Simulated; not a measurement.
SiHF₃: molecular dynamics (part 1 of 2)

- system: SiHF₃
- method: RKS PBE-D4/6-31G

It belongs to a series of runs on one base structure; here: dynamics from the start. Figures and captions count atoms from 1; the log counts them from 0 in places.

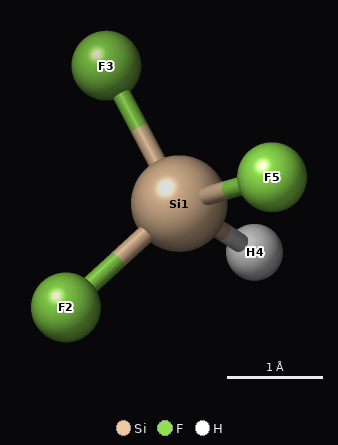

Figure 1. The input geometry (ball-and-stick view, seen at a tilt; atoms are numbered from 1 in the order of the input). Bond lengths as drawn: F–Si 1.68 Å and H–Si 1.49 Å.

### Input file
```yaml
crystal:
  periodic: [false, false, false]
  atoms:
    - { symbol: Si, position_ang: [-0.02126, 0.037379, -0.014959] }
    - { symbol: F, position_ang: [0.008601, -0.014684, 1.667168] }
    - { symbol: F, position_ang: [1.574749, -0.014683, -0.54712] }
    - { symbol: H, position_ang: [-0.725215, 1.256763, -0.512861] }
    - { symbol: F, position_ang: [-0.774075, -1.370775, -0.547428] }
basis:
  gaussian: { orbitals: "6-31G" }
hamiltonian:
  xc: pbe
  dispersion: d4
md:
  timestep: 0.5
  n_steps: 150
  ensemble: nvt_langevin
  temperature: 1000.0
  initial_velocities: maxwell_boltzmann
  seed: 980709
  friction: 0.02
  masses: [{ species: H, mass: 2.014 }]
```

Hardware: 1 thread of Arm Neoverse V1, 24 GiB of memory available, shared host.

Run as:
```bash
dft run input.yaml --threads 1 --pin off --max-ram 2048MiB --backend cpu --events-out ev --progress --plain --runs-dir out
```

### Output
```
Engine: dft, aarch64-unknown-linux-gnu
Functional definition: PBE
  parameter kappa = 0.804
  parameter beta = 0.06672455060314922
  exchange = pbe_x(kappa = kappa, mu = beta*pi^2/3)
  correlation = pbe_c(beta = beta)
461 factors; integrals over basis functions are off by at most 1.2e-4 eV
mean field evaluation 1: about -16028.8397 eV, gradient 5.2e1 eV
mean field evaluation 2: about -16013.3752 eV, gradient 1.1e2 eV
mean field evaluation 4: about -16033.2500 eV, gradient 1.4e0 eV
mean field evaluation 8: about -16033.2552 eV, gradient 3.9e-2 eV
mean field -16033.25516181 eV, -589.2112594657 hartree, gradient 4.1e-5 eV, S^2 0.000000; 0 other end points of the search recorded, 0 dependent functions left out
the calculation of the forces begins
reference -16033.25519507 eV, -589.2112606880 hartree; 21, 21 occupied and 21, 21 virtual orbitals, 461 factors
md step     0: t =     0.00 fs  T =   800.0 K  F+E_penalty+E_count = -16033.32542380 eV  E_kin = 0.517040 eV  (22 SCF iters)
these checks for a lower state are left out or cut short: starts, cluster_reference, orbital_swaps, neighbouring_geometries, increment
461 factors; integrals over basis functions are off by at most 1.2e-4 eV
mean field evaluation 16: about -16033.2534 eV, gradient 2.5e-2 eV
mean field -16033.25340073 eV, -589.2111947474 hartree, gradient 4.3e-5 eV, S^2 0.000000; 0 other end points of the search recorded, 0 dependent functions left out
the calculation of the forces begins
reference -16033.25343403 eV, -589.2111959709 hartree; 21, 21 occupied and 21, 21 virtual orbitals, 461 factors
md step     1: t =     0.50 fs  T =   790.3 K  F+E_penalty+E_count = -16033.32367193 eV  E_kin = 0.510801 eV  (23 SCF iters)
[... from here on the SCF iterations and repeated set-up lines of each step are left out, up to the last step ...]
md step     2: t =     1.00 fs  T =   849.8 K  F+E_penalty+E_count = -16033.31844082 eV  E_kin = 0.549199 eV  (23 SCF iters)
md step     3: t =     1.50 fs  T =   774.2 K  F+E_penalty+E_count = -16033.30957350 eV  E_kin = 0.500383 eV  (23 SCF iters)
md step     4: t =     2.00 fs  T =   716.0 K  F+E_penalty+E_count = -16033.29800742 eV  E_kin = 0.462766 eV  (23 SCF iters)
md step     5: t =     2.50 fs  T =   666.0 K  F+E_penalty+E_count = -16033.28414828 eV  E_kin = 0.430454 eV  (23 SCF iters)
md step     6: t =     3.00 fs  T =   538.5 K  F+E_penalty+E_count = -16033.26824018 eV  E_kin = 0.348063 eV  (24 SCF iters)
md step     7: t =     3.50 fs  T =   524.5 K  F+E_penalty+E_count = -16033.24982355 eV  E_kin = 0.339014 eV  (23 SCF iters)
md step     8: t =     4.00 fs  T =   506.4 K  F+E_penalty+E_count = -16033.22918959 eV  E_kin = 0.327301 eV  (23 SCF iters)
md step     9: t =     4.50 fs  T =   505.0 K  F+E_penalty+E_count = -16033.20818116 eV  E_kin = 0.326383 eV  (23 SCF iters)
md step    10: t =     5.00 fs  T =   501.8 K  F+E_penalty+E_count = -16033.18786580 eV  E_kin = 0.324297 eV  (23 SCF iters)
md step    11: t =     5.50 fs  T =   477.2 K  F+E_penalty+E_count = -16033.16963536 eV  E_kin = 0.308444 eV  (23 SCF iters)
md step    12: t =     6.00 fs  T =   473.5 K  F+E_penalty+E_count = -16033.15528814 eV  E_kin = 0.306047 eV  (24 SCF iters)
md step    13: t =     6.50 fs  T =   464.6 K  F+E_penalty+E_count = -16033.14646714 eV  E_kin = 0.300262 eV  (24 SCF iters)
md step    14: t =     7.00 fs  T =   520.6 K  F+E_penalty+E_count = -16033.14079602 eV  E_kin = 0.336446 eV  (23 SCF iters)
md step    15: t =     7.50 fs  T =   466.3 K  F+E_penalty+E_count = -16033.13579513 eV  E_kin = 0.301358 eV  (23 SCF iters)
md step    16: t =     8.00 fs  T =   423.6 K  F+E_penalty+E_count = -16033.13203787 eV  E_kin = 0.273804 eV  (23 SCF iters)
md step    17: t =     8.50 fs  T =   421.1 K  F+E_penalty+E_count = -16033.12891020 eV  E_kin = 0.272127 eV  (24 SCF iters)
md step    18: t =     9.00 fs  T =   463.2 K  F+E_penalty+E_count = -16033.12441415 eV  E_kin = 0.299380 eV  (23 SCF iters)
md step    19: t =     9.50 fs  T =   494.6 K  F+E_penalty+E_count = -16033.11861081 eV  E_kin = 0.319686 eV  (24 SCF iters)
md step    20: t =    10.00 fs  T =   610.0 K  F+E_penalty+E_count = -16033.11199479 eV  E_kin = 0.394274 eV  (24 SCF iters)
md step    21: t =    10.50 fs  T =   665.5 K  F+E_penalty+E_count = -16033.10436001 eV  E_kin = 0.430120 eV  (25 SCF iters)
md step    22: t =    11.00 fs  T =   670.6 K  F+E_penalty+E_count = -16033.09561811 eV  E_kin = 0.433438 eV  (23 SCF iters)
md step    23: t =    11.50 fs  T =   650.1 K  F+E_penalty+E_count = -16033.08758446 eV  E_kin = 0.420182 eV  (23 SCF iters)
md step    24: t =    12.00 fs  T =   661.3 K  F+E_penalty+E_count = -16033.08097598 eV  E_kin = 0.427414 eV  (23 SCF iters)
md step    25: t =    12.50 fs  T =   563.2 K  F+E_penalty+E_count = -16033.07720709 eV  E_kin = 0.363968 eV  (23 SCF iters)
md step    26: t =    13.00 fs  T =   638.7 K  F+E_penalty+E_count = -16033.07636478 eV  E_kin = 0.412821 eV  (23 SCF iters)
md step    27: t =    13.50 fs  T =   647.1 K  F+E_penalty+E_count = -16033.07635086 eV  E_kin = 0.418249 eV  (23 SCF iters)
md step    28: t =    14.00 fs  T =   645.5 K  F+E_penalty+E_count = -16033.07593297 eV  E_kin = 0.417169 eV  (23 SCF iters)
md step    29: t =    14.50 fs  T =   609.0 K  F+E_penalty+E_count = -16033.07318967 eV  E_kin = 0.393604 eV  (23 SCF iters)
md step    30: t =    15.00 fs  T =   534.1 K  F+E_penalty+E_count = -16033.06746827 eV  E_kin = 0.345178 eV  (23 SCF iters)
md step    31: t =    15.50 fs  T =   665.6 K  F+E_penalty+E_count = -16033.05844113 eV  E_kin = 0.430182 eV  (23 SCF iters)
md step    32: t =    16.00 fs  T =   614.3 K  F+E_penalty+E_count = -16033.04805543 eV  E_kin = 0.397051 eV  (24 SCF iters)
md step    33: t =    16.50 fs  T =   594.3 K  F+E_penalty+E_count = -16033.03700469 eV  E_kin = 0.384073 eV  (23 SCF iters)
md step    34: t =    17.00 fs  T =   478.3 K  F+E_penalty+E_count = -16033.02415851 eV  E_kin = 0.309148 eV  (25 SCF iters)
md step    35: t =    17.50 fs  T =   498.2 K  F+E_penalty+E_count = -16033.01120021 eV  E_kin = 0.321988 eV  (24 SCF iters)
md step    36: t =    18.00 fs  T =   508.4 K  F+E_penalty+E_count = -16032.99824508 eV  E_kin = 0.328580 eV  (24 SCF iters)
md step    37: t =    18.50 fs  T =   510.7 K  F+E_penalty+E_count = -16032.98498496 eV  E_kin = 0.330084 eV  (23 SCF iters)
md step    38: t =    19.00 fs  T =   524.3 K  F+E_penalty+E_count = -16032.97260253 eV  E_kin = 0.338861 eV  (23 SCF iters)
md step    39: t =    19.50 fs  T =   535.7 K  F+E_penalty+E_count = -16032.95959976 eV  E_kin = 0.346248 eV  (23 SCF iters)
md step    40: t =    20.00 fs  T =   490.3 K  F+E_penalty+E_count = -16032.94596938 eV  E_kin = 0.316906 eV  (22 SCF iters)
md step    41: t =    20.50 fs  T =   486.3 K  F+E_penalty+E_count = -16032.93436430 eV  E_kin = 0.314264 eV  (23 SCF iters)
md step    42: t =    21.00 fs  T =   539.3 K  F+E_penalty+E_count = -16032.92555195 eV  E_kin = 0.348523 eV  (22 SCF iters)
md step    43: t =    21.50 fs  T =   638.2 K  F+E_penalty+E_count = -16032.91933407 eV  E_kin = 0.412442 eV  (22 SCF iters)
md step    44: t =    22.00 fs  T =   622.4 K  F+E_penalty+E_count = -16032.91564696 eV  E_kin = 0.402267 eV  (24 SCF iters)
md step    45: t =    22.50 fs  T =   732.5 K  F+E_penalty+E_count = -16032.91385162 eV  E_kin = 0.473402 eV  (23 SCF iters)
md step    46: t =    23.00 fs  T =   651.4 K  F+E_penalty+E_count = -16032.91173115 eV  E_kin = 0.420968 eV  (24 SCF iters)
md step    47: t =    23.50 fs  T =   576.0 K  F+E_penalty+E_count = -16032.90933302 eV  E_kin = 0.372295 eV  (25 SCF iters)
md step    48: t =    24.00 fs  T =   555.6 K  F+E_penalty+E_count = -16032.90625362 eV  E_kin = 0.359096 eV  (24 SCF iters)
md step    49: t =    24.50 fs  T =   570.8 K  F+E_penalty+E_count = -16032.90169181 eV  E_kin = 0.368903 eV  (24 SCF iters)
md step    50: t =    25.00 fs  T =   448.1 K  F+E_penalty+E_count = -16032.89663542 eV  E_kin = 0.289636 eV  (25 SCF iters)
md step    51: t =    25.50 fs  T =   514.3 K  F+E_penalty+E_count = -16032.88999200 eV  E_kin = 0.332375 eV  (24 SCF iters)
md step    52: t =    26.00 fs  T =   530.2 K  F+E_penalty+E_count = -16032.88209751 eV  E_kin = 0.342638 eV  (24 SCF iters)
md step    53: t =    26.50 fs  T =   532.2 K  F+E_penalty+E_count = -16032.87303550 eV  E_kin = 0.343990 eV  (24 SCF iters)
md step    54: t =    27.00 fs  T =   502.9 K  F+E_penalty+E_count = -16032.86275168 eV  E_kin = 0.325012 eV  (24 SCF iters)
md step    55: t =    27.50 fs  T =   511.7 K  F+E_penalty+E_count = -16032.85278809 eV  E_kin = 0.330736 eV  (25 SCF iters)
md step    56: t =    28.00 fs  T =   470.0 K  F+E_penalty+E_count = -16032.84287094 eV  E_kin = 0.303770 eV  (25 SCF iters)
md step    57: t =    28.50 fs  T =   514.3 K  F+E_penalty+E_count = -16032.83504044 eV  E_kin = 0.332415 eV  (23 SCF iters)
md step    58: t =    29.00 fs  T =   555.2 K  F+E_penalty+E_count = -16032.82899462 eV  E_kin = 0.358850 eV  (24 SCF iters)
md step    59: t =    29.50 fs  T =   636.9 K  F+E_penalty+E_count = -16032.82252655 eV  E_kin = 0.411601 eV  (23 SCF iters)
md step    60: t =    30.00 fs  T =   646.1 K  F+E_penalty+E_count = -16032.81937800 eV  E_kin = 0.417556 eV  (23 SCF iters)
md step    61: t =    30.50 fs  T =   656.5 K  F+E_penalty+E_count = -16032.82336679 eV  E_kin = 0.424291 eV  (23 SCF iters)
md step    62: t =    31.00 fs  T =   692.0 K  F+E_penalty+E_count = -16032.83267395 eV  E_kin = 0.447267 eV  (23 SCF iters)
md step    63: t =    31.50 fs  T =   758.9 K  F+E_penalty+E_count = -16032.84468185 eV  E_kin = 0.490478 eV  (25 SCF iters)
md step    64: t =    32.00 fs  T =   772.2 K  F+E_penalty+E_count = -16032.85652386 eV  E_kin = 0.499078 eV  (24 SCF iters)
md step    65: t =    32.50 fs  T =   721.8 K  F+E_penalty+E_count = -16032.86794958 eV  E_kin = 0.466483 eV  (24 SCF iters)
md step    66: t =    33.00 fs  T =   775.7 K  F+E_penalty+E_count = -16032.88088441 eV  E_kin = 0.501315 eV  (24 SCF iters)
md step    67: t =    33.50 fs  T =   878.3 K  F+E_penalty+E_count = -16032.89360553 eV  E_kin = 0.567647 eV  (25 SCF iters)
md step    68: t =    34.00 fs  T =   861.6 K  F+E_penalty+E_count = -16032.90428285 eV  E_kin = 0.556845 eV  (26 SCF iters)
md step    69: t =    34.50 fs  T =   865.4 K  F+E_penalty+E_count = -16032.91369913 eV  E_kin = 0.559287 eV  (24 SCF iters)
md step    70: t =    35.00 fs  T =   853.3 K  F+E_penalty+E_count = -16032.92218707 eV  E_kin = 0.551509 eV  (24 SCF iters)
md step    71: t =    35.50 fs  T =   956.3 K  F+E_penalty+E_count = -16032.92901999 eV  E_kin = 0.618084 eV  (25 SCF iters)
md step    72: t =    36.00 fs  T =   979.1 K  F+E_penalty+E_count = -16032.93482879 eV  E_kin = 0.632799 eV  (24 SCF iters)
md step    73: t =    36.50 fs  T =  1037.5 K  F+E_penalty+E_count = -16032.93999690 eV  E_kin = 0.670540 eV  (25 SCF iters)
md step    74: t =    37.00 fs  T =   980.1 K  F+E_penalty+E_count = -16032.94487422 eV  E_kin = 0.633437 eV  (25 SCF iters)
md step    75: t =    37.50 fs  T =   979.8 K  F+E_penalty+E_count = -16032.95031037 eV  E_kin = 0.633265 eV  (25 SCF iters)
md step    76: t =    38.00 fs  T =  1002.7 K  F+E_penalty+E_count = -16032.95437303 eV  E_kin = 0.648021 eV  (25 SCF iters)
md step    77: t =    38.50 fs  T =  1010.7 K  F+E_penalty+E_count = -16032.95746447 eV  E_kin = 0.653225 eV  (25 SCF iters)
md step    78: t =    39.00 fs  T =  1029.6 K  F+E_penalty+E_count = -16032.96254392 eV  E_kin = 0.665424 eV  (23 SCF iters)
md step    79: t =    39.50 fs  T =  1075.7 K  F+E_penalty+E_count = -16032.96873596 eV  E_kin = 0.695243 eV  (25 SCF iters)
md step    80: t =    40.00 fs  T =   927.1 K  F+E_penalty+E_count = -16032.97679679 eV  E_kin = 0.599205 eV  (24 SCF iters)
md step    81: t =    40.50 fs  T =   959.3 K  F+E_penalty+E_count = -16032.98888932 eV  E_kin = 0.619991 eV  (23 SCF iters)
md step    82: t =    41.00 fs  T =   939.5 K  F+E_penalty+E_count = -16033.00333084 eV  E_kin = 0.607225 eV  (24 SCF iters)
md step    83: t =    41.50 fs  T =  1087.8 K  F+E_penalty+E_count = -16033.02005430 eV  E_kin = 0.703067 eV  (23 SCF iters)
md step    84: t =    42.00 fs  T =  1154.2 K  F+E_penalty+E_count = -16033.03766000 eV  E_kin = 0.745934 eV  (24 SCF iters)
md step    85: t =    42.50 fs  T =   996.6 K  F+E_penalty+E_count = -16033.05039298 eV  E_kin = 0.644134 eV  (24 SCF iters)
md step    86: t =    43.00 fs  T =  1032.3 K  F+E_penalty+E_count = -16033.05943172 eV  E_kin = 0.667169 eV  (24 SCF iters)
md step    87: t =    43.50 fs  T =   917.1 K  F+E_penalty+E_count = -16033.06494044 eV  E_kin = 0.592690 eV  (24 SCF iters)
md step    88: t =    44.00 fs  T =   868.0 K  F+E_penalty+E_count = -16033.06601719 eV  E_kin = 0.561007 eV  (24 SCF iters)
md step    89: t =    44.50 fs  T =   810.4 K  F+E_penalty+E_count = -16033.06326530 eV  E_kin = 0.523766 eV  (23 SCF iters)
md step    90: t =    45.00 fs  T =   929.4 K  F+E_penalty+E_count = -16033.05346638 eV  E_kin = 0.600690 eV  (23 SCF iters)
md step    91: t =    45.50 fs  T =  1014.8 K  F+E_penalty+E_count = -16033.03625187 eV  E_kin = 0.655872 eV  (23 SCF iters)
md step    92: t =    46.00 fs  T =  1025.5 K  F+E_penalty+E_count = -16033.01302032 eV  E_kin = 0.662753 eV  (24 SCF iters)
md step    93: t =    46.50 fs  T =  1061.1 K  F+E_penalty+E_count = -16032.98337200 eV  E_kin = 0.685779 eV  (23 SCF iters)
md step    94: t =    47.00 fs  T =  1031.9 K  F+E_penalty+E_count = -16032.94812326 eV  E_kin = 0.666939 eV  (22 SCF iters)
md step    95: t =    47.50 fs  T =   913.7 K  F+E_penalty+E_count = -16032.90871469 eV  E_kin = 0.590508 eV  (22 SCF iters)
md step    96: t =    48.00 fs  T =   771.2 K  F+E_penalty+E_count = -16032.86785056 eV  E_kin = 0.498439 eV  (23 SCF iters)
md step    97: t =    48.50 fs  T =   778.2 K  F+E_penalty+E_count = -16032.82862979 eV  E_kin = 0.502978 eV  (23 SCF iters)
md step    98: t =    49.00 fs  T =   672.3 K  F+E_penalty+E_count = -16032.79303006 eV  E_kin = 0.434496 eV  (23 SCF iters)
md step    99: t =    49.50 fs  T =   575.8 K  F+E_penalty+E_count = -16032.76204402 eV  E_kin = 0.372127 eV  (23 SCF iters)
md step   100: t =    50.00 fs  T =   591.3 K  F+E_penalty+E_count = -16032.73413291 eV  E_kin = 0.382161 eV  (23 SCF iters)
md step   101: t =    50.50 fs  T =   626.5 K  F+E_penalty+E_count = -16032.70732308 eV  E_kin = 0.404888 eV  (23 SCF iters)
md step   102: t =    51.00 fs  T =   622.6 K  F+E_penalty+E_count = -16032.68152276 eV  E_kin = 0.402380 eV  (24 SCF iters)
md step   103: t =    51.50 fs  T =   606.5 K  F+E_penalty+E_count = -16032.66190856 eV  E_kin = 0.391995 eV  (24 SCF iters)
md step   104: t =    52.00 fs  T =   657.6 K  F+E_penalty+E_count = -16032.65066639 eV  E_kin = 0.424992 eV  (23 SCF iters)
md step   105: t =    52.50 fs  T =   645.8 K  F+E_penalty+E_count = -16032.64707597 eV  E_kin = 0.417358 eV  (23 SCF iters)
md step   106: t =    53.00 fs  T =   541.2 K  F+E_penalty+E_count = -16032.65397546 eV  E_kin = 0.349808 eV  (23 SCF iters)
md step   107: t =    53.50 fs  T =   616.9 K  F+E_penalty+E_count = -16032.66830609 eV  E_kin = 0.398728 eV  (23 SCF iters)
md step   108: t =    54.00 fs  T =   679.1 K  F+E_penalty+E_count = -16032.68542231 eV  E_kin = 0.438891 eV  (23 SCF iters)
md step   109: t =    54.50 fs  T =   792.3 K  F+E_penalty+E_count = -16032.70743932 eV  E_kin = 0.512078 eV  (23 SCF iters)
md step   110: t =    55.00 fs  T =   841.3 K  F+E_penalty+E_count = -16032.73594952 eV  E_kin = 0.543742 eV  (23 SCF iters)
md step   111: t =    55.50 fs  T =   856.1 K  F+E_penalty+E_count = -16032.76580831 eV  E_kin = 0.553279 eV  (23 SCF iters)
md step   112: t =    56.00 fs  T =   835.4 K  F+E_penalty+E_count = -16032.79319657 eV  E_kin = 0.539897 eV  (23 SCF iters)
md step   113: t =    56.50 fs  T =   878.3 K  F+E_penalty+E_count = -16032.81937544 eV  E_kin = 0.567647 eV  (23 SCF iters)
md step   114: t =    57.00 fs  T =   959.8 K  F+E_penalty+E_count = -16032.84515255 eV  E_kin = 0.620326 eV  (23 SCF iters)
md step   115: t =    57.50 fs  T =   984.1 K  F+E_penalty+E_count = -16032.86932805 eV  E_kin = 0.636050 eV  (23 SCF iters)
md step   116: t =    58.00 fs  T =   963.8 K  F+E_penalty+E_count = -16032.88874388 eV  E_kin = 0.622927 eV  (23 SCF iters)
md step   117: t =    58.50 fs  T =  1034.0 K  F+E_penalty+E_count = -16032.90327299 eV  E_kin = 0.668306 eV  (22 SCF iters)
md step   118: t =    59.00 fs  T =  1098.5 K  F+E_penalty+E_count = -16032.91435524 eV  E_kin = 0.709978 eV  (23 SCF iters)
md step   119: t =    59.50 fs  T =  1161.9 K  F+E_penalty+E_count = -16032.92199071 eV  E_kin = 0.750937 eV  (23 SCF iters)
md step   120: t =    60.00 fs  T =  1091.6 K  F+E_penalty+E_count = -16032.92613101 eV  E_kin = 0.705500 eV  (24 SCF iters)
md step   121: t =    60.50 fs  T =  1120.7 K  F+E_penalty+E_count = -16032.92714620 eV  E_kin = 0.724297 eV  (24 SCF iters)
md step   122: t =    61.00 fs  T =  1044.3 K  F+E_penalty+E_count = -16032.92712482 eV  E_kin = 0.674961 eV  (23 SCF iters)
md step   123: t =    61.50 fs  T =  1171.6 K  F+E_penalty+E_count = -16032.92777567 eV  E_kin = 0.757225 eV  (22 SCF iters)
```

The PBE-D4/6-31G dynamics run behind this (5 atoms in its input) took 2.8 min (wall time) on one thread of Arm Neoverse V1. The machine was shared, and the program was a development build.
